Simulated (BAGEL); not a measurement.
# One shape, several levels: SiF2 (SMILES F[Si]F)

Aim: a comparison of 4 runs (B3LYP/6-31G*, B3LYP/def2-TZVP, PBE0/def2-TZVP, RI-MP2/def2-TZVP) of SiF2. 

The calculation is run with BAGEL 1.2.2.

7 further runs of the same task are left out: 7 set aside as unsound or not needed.

## 1. Starting point

The species is SiF2 (3 atoms), meant as a singlet with charge 0. As SMILES, `F[Si]F`. The shape is that of a PBE0-D4/def2-TZVP optimisation.

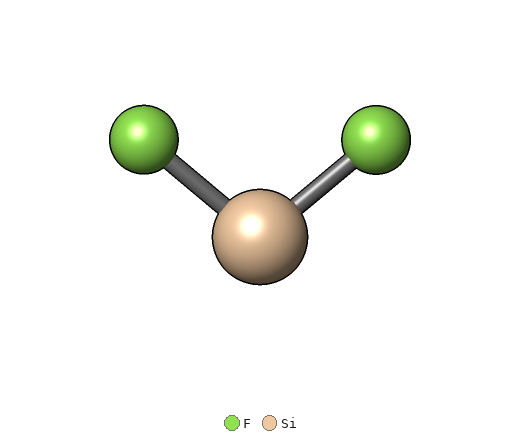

Viewed from a chosen angle; fluorine green, silicon light orange.

## 2. The energy at B3LYP/6-31G(d) (density fitting with qzvpp-jkfit, spherical functions) (run 1)

The input, dft.json:

```json
{ "bagel": [

{
  "title": "molecule",
  "basis": "6-31gs.json",
  "df_basis": "qzvpp-jkfit",
  "angstrom": true,
  "geometry": [
    { "atom": "F", "xyz": [    0.166300,    1.246800,    0.229400 ] },
    { "atom": "Si", "xyz": [   -0.594900,   -0.046400,   -0.330100 ] },
    { "atom": "F", "xyz": [    0.428600,   -1.200400,    0.100700 ] }
  ]
},
{
  "title": "ks",
  "xc_func": "b3lyp",
  "charge": 0
},
{
  "title": "print",
  "file": "orbitals.molden",
  "orbitals": true
}

]}
```

The basis set 6-31G* is read from a file made from the Basis Set Exchange's data (not shown).

The run is started by

```bash
$ BAGEL_NUM_THREADS=1 BAGEL dft.json > dft.out
```

Output:

```text
* using 1 threads per process

  ===============================================================
  ===============================================================

  *** Geometry ***

  { "atom" : "F", "xyz" : [      0.314261,      2.356111,      0.433503 ] },
  { "atom" : "Si", "xyz" : [     -1.124198,     -0.087683,     -0.623799 ] },
  { "atom" : "F", "xyz" : [      0.809937,     -2.268427,      0.190295 ] },

  Number of auxiliary basis functions:      282

  Since a DF basis is specified, we compute 2- and 3-index integrals:
    o Being stored without compression. Storage requirement is 0.005 GB

  Number of basis functions:       46
  Number of electrons      :       32

    * METHOD: MOLECULE                             0.04

  *** Kohn-Sham DFT ***

    * Removing 3637 points whose weight is below 1.00e-10
    * Grid points: 41081

  === Nuclear Repulsion ===
   100.6584136052

       - DIIS with orbital gradients will be used.

  === KS iteration (b3lyp / 6-31gs.json) ===
      0       -474.76223839          0.17135602           0.06
      1       -458.16549264          0.24963689           0.05
      2       -477.05910580          0.17622548           0.04
      3       -488.80217525          0.03140613           0.04
      4       -489.23467504          0.00901814           0.05
      5       -489.25272937          0.00276687           0.04
      6       -489.25375285          0.00091534           0.04
      7       -489.25387491          0.00021315           0.04
      8       -489.25388260          0.00004751           0.04
      9       -489.25388288          0.00001972           0.05
     10       -489.25388295          0.00000190           0.05
     11       -489.25388295          0.00000018           0.05
     12       -489.25388295          0.00000003           0.05
     13       -489.25388295          0.00000001           0.05
    * SCF iteration converged.

    * Permanent dipole moment:
           (    0.308123,     0.024023,     0.170974) a.u.

    * METHOD: KS                                   0.80

    * METHOD: PRINT                                0.00

  ===============================================================
```

Run time: 1.1 s. Hardware: 1 thread of Intel Xeon 6975P-C (Granite Rapids), shared host; peak memory 0.12 GiB.

## 3. A single-point energy at B3LYP/def2-TZVP (density fitting with qzvpp-jkfit) (run 2)

The input, dft.json:

```json
{ "bagel": [

{
  "title": "molecule",
  "basis": "def2-tzvp.json",
  "df_basis": "qzvpp-jkfit",
  "angstrom": "true",
  "geometry": [
    { "atom": "F", "xyz": [       0.166300,       1.246800,       0.229400 ] },
    { "atom": "Si", "xyz": [      -0.594900,      -0.046400,      -0.330100 ] },
    { "atom": "F", "xyz": [       0.428600,      -1.200400,       0.100700 ] }
  ]
},

{ "title": "ks", "xc_func": "b3lyp" },

{ "title": "print", "file": "orbitals.molden", "orbitals": "true" }

]}
```

The basis set def2-TZVP is read from a file made from the Basis Set Exchange's data (not shown).

The run is started by

```bash
$ BAGEL_NUM_THREADS=1 BAGEL dft.json > dft.out
```

Output:

```text
* using 1 threads per process

  ===============================================================
  ===============================================================

  *** Geometry ***

  { "atom" : "F", "xyz" : [      0.314261,      2.356111,      0.433503 ] },
  { "atom" : "Si", "xyz" : [     -1.124198,     -0.087683,     -0.623799 ] },
  { "atom" : "F", "xyz" : [      0.809937,     -2.268427,      0.190295 ] },

  Number of auxiliary basis functions:      282

  Since a DF basis is specified, we compute 2- and 3-index integrals:
    o Being stored without compression. Storage requirement is 0.022 GB

  Number of basis functions:       99
  Number of electrons      :       32

    * METHOD: MOLECULE                             0.07

  *** Kohn-Sham DFT ***

    * Removing 3637 points whose weight is below 1.00e-10
    * Grid points: 41081

  === Nuclear Repulsion ===
   100.6584136052

       - DIIS with orbital gradients will be used.

  === KS iteration (b3lyp / def2-tzvp.json) ===
      0       -440.44609792          0.22509336           0.13
      1       -416.06200374          0.26861034           0.10
      2       -427.93519226          0.21113919           0.10
      3       -479.30413546          0.13108563           0.09
      4       -489.18741103          0.02736431           0.09
      5       -489.37183641          0.00919429           0.10
      6       -489.39588679          0.00205709           0.10
      7       -489.39705992          0.00015619           0.10
      8       -489.39706623          0.00006577           0.14
      9       -489.39706749          0.00002140           0.10
     10       -489.39706761          0.00000875           0.10
     11       -489.39706763          0.00000107           0.10
     12       -489.39706763          0.00000014           0.10
     13       -489.39706763          0.00000003           0.10
     14       -489.39706763          0.00000002           0.10
     15       -489.39706763          0.00000000           0.10
    * SCF iteration converged.

    * Permanent dipole moment:
           (    0.399643,     0.031160,     0.221755) a.u.

    * METHOD: KS                                   1.83

    * METHOD: PRINT                                0.01

  ===============================================================
```

It took 2.2 s on 1 thread of Intel Xeon 6975P-C (Granite Rapids), shared host; peak memory 0.21 GiB.

Run 3 isn't shown in full; the table further down has it.

## 4. The energy at RI-MP2/def2-TZVP (density fitting with qzvpp-jkfit) (run 4)

The input, calc.json:

```json
{ "bagel" : [

{
  "title" : "molecule",
  "basis" : "def2-tzvp.json",
  "df_basis" : "qzvpp-jkfit",
  "angstrom" : "true",
  "geometry" : [
    { "atom" : "F", "xyz" : [    0.166300,    1.246800,    0.229400 ] },
    { "atom" : "Si", "xyz" : [   -0.594900,   -0.046400,   -0.330100 ] },
    { "atom" : "F", "xyz" : [    0.428600,   -1.200400,    0.100700 ] }
  ]
},
{
  "title" : "hf"
},
{
  "title" : "mp2",
  "ncore" : 7
}

]}
```

The basis set def2-TZVP is read from a file made from the Basis Set Exchange's data (not shown).

The run is started by

```bash
$ BAGEL_NUM_THREADS=1 BAGEL calc.json > calc.out
```

Output:

```text
* using 1 threads per process

  ===============================================================
  ===============================================================

  *** Geometry ***

  { "atom" : "F", "xyz" : [      0.314261,      2.356111,      0.433503 ] },
  { "atom" : "Si", "xyz" : [     -1.124198,     -0.087683,     -0.623799 ] },
  { "atom" : "F", "xyz" : [      0.809937,     -2.268427,      0.190295 ] },

  Number of auxiliary basis functions:      282

  Since a DF basis is specified, we compute 2- and 3-index integrals:
    o Being stored without compression. Storage requirement is 0.022 GB

  Number of basis functions:       99
  Number of electrons      :       32

    * METHOD: MOLECULE                             0.07

  *** RHF ***

  === Nuclear Repulsion ===
   100.6584136052

      * DIIS with orbital gradients will be used.

  === RHF iteration (def2-tzvp.json) ===
      0       -487.73303016          0.02784102           0.02
      1       -487.87467814          0.02116482           0.02
      2       -488.00943749          0.00108021           0.02
      3       -488.01078494          0.00023286           0.02
      4       -488.01084794          0.00008057           0.02
      5       -488.01085492          0.00001776           0.02
      6       -488.01085521          0.00000300           0.02
      7       -488.01085522          0.00000058           0.02
      8       -488.01085522          0.00000017           0.02
      9       -488.01085522          0.00000005           0.02
     10       -488.01085522          0.00000001           0.02
     11       -488.01085522          0.00000000           0.02
    * SCF iteration converged.

    * Permanent dipole moment:
           (    0.415347,     0.032382,     0.230467) a.u.

    * METHOD: HF                                   0.35

  *** RHF ***

  === Nuclear Repulsion ===
   100.6584136052

      * DIIS with orbital gradients will be used.

  === RHF iteration (def2-tzvp.json) ===
      0       -488.01085522          0.00000000           0.02
    * SCF iteration converged.

    * Permanent dipole moment:
           (    0.415347,     0.032382,     0.230467) a.u.

  === DF-MP2 calculation ===

    * freezing 7 orbitals
    * 3-index integral transformation done
    * assembly done

      MP2 correlation energy:   -0.5961499068      0.02

      MP2 total energy:       -488.6070051236

    * METHOD: MP2                                  0.07

  ===============================================================
```

Wall time 0.78 s (1 thread of Intel Xeon 6975P-C (Granite Rapids), shared host); peak memory 0.081 GiB.

## 5. The series

```csv
run,level,frozen core orbitals,energy (Eh),dipole moment (D),HOMO energy (eV),LUMO energy (eV),wall time
1,"B3LYP/6-31G* (density fitting with qzvpp-jkfit, spherical functions)",–,-489.253883,0.90,-7.87,-2.04,1.1 s
2,B3LYP/def2-TZVP (density fitting with qzvpp-jkfit),–,-489.397068,1.16,-8.12,-2.34,2.2 s
3,PBE0/def2-TZVP (density fitting with qzvpp-jkfit),–,-489.060175,1.09,-8.30,-2.13,2 s
4,RI-MP2/def2-TZVP (density fitting with qzvpp-jkfit),7,-488.607005,–,–,–,0.78 s
```

## 6. Results

| quantity | value |
| --- | --- |
| run 4: total energy | -488.60701 Eh |
| run 4: correlation energy (7 core orbitals frozen) | -596.1 mEh |

**Reading.** Over runs 1, 2, 3 the dipole moment (its size) runs from 0.90 D (B3LYP/6-31G*) to 1.16 D (B3LYP/def2-TZVP). Over runs 1, 2, 3 the HOMO–LUMO gap runs from 5.78 eV (B3LYP/def2-TZVP) to 6.17 eV (PBE0/def2-TZVP). Totals of different functionals can't be ranked against each other. All runs together took 6.2 s, the longest 2.2 s.
